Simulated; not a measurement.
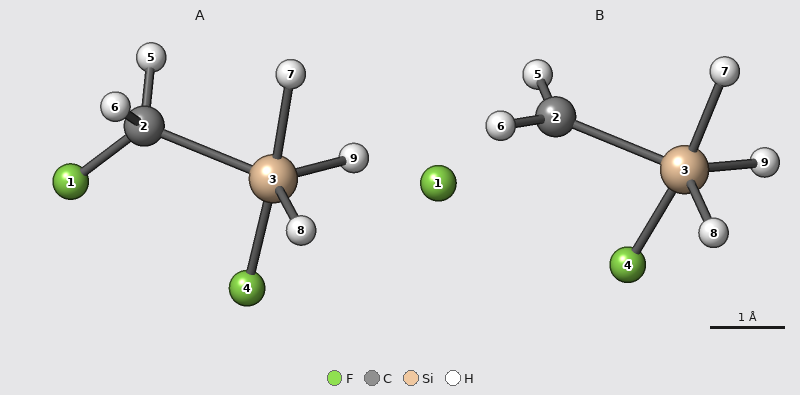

Two geometries of CH₅F₂Si (charge −1) (started from a transition state, displaced along its imaginary mode), drawn at one scale. One is the start of a relaxation, the other its converged end. Style: ball-and-stick. Shown at a tilt.

Level of theory: RKS PBE0-D4/def2-TZVPD. Set-up: force threshold 0.005 eV/Å; at most 200 steps.

Question: Which of the two is the end point?

Answer: Structure A is the relaxed one. After 9 geometry steps the energy has fallen by 235.7 kJ/mol. The largest force component goes from 1.1 to 0.003 eV/Å. The atom that moves furthest after the best rigid fit is H7 (0.49 Å). Largest moves by element: H 0.49 Å, F 0.47 Å, C 0.23 Å, Si 0.22 Å. Some distances before and after: F1–C2 2.053 → 1.414 Å, C2–H5 1.068 → 1.098 Å, Si3–H7 1.632 → 1.606 Å. New bonds form, among them: F1–C2 (2.05 → 1.41 Å). Bond angles that change, for instance: C2–Si3–F4 79.1° → 94.5°, Si3–C2–H5 121.2° → 107.8°, C2–Si3–H7 93.2° → 81.8°.

Cost: the PBE0-D4/def2-TZVPD run behind this (9 atoms in its input) took 30 s of wall time on 4 threads of Arm Neoverse V1. Launch command: `dft run in.yaml --threads 4 --pin off --events-out ev --progress --plain --max-ram 9574MiB`. The host was shared, so the time is rough. The program was a development build.
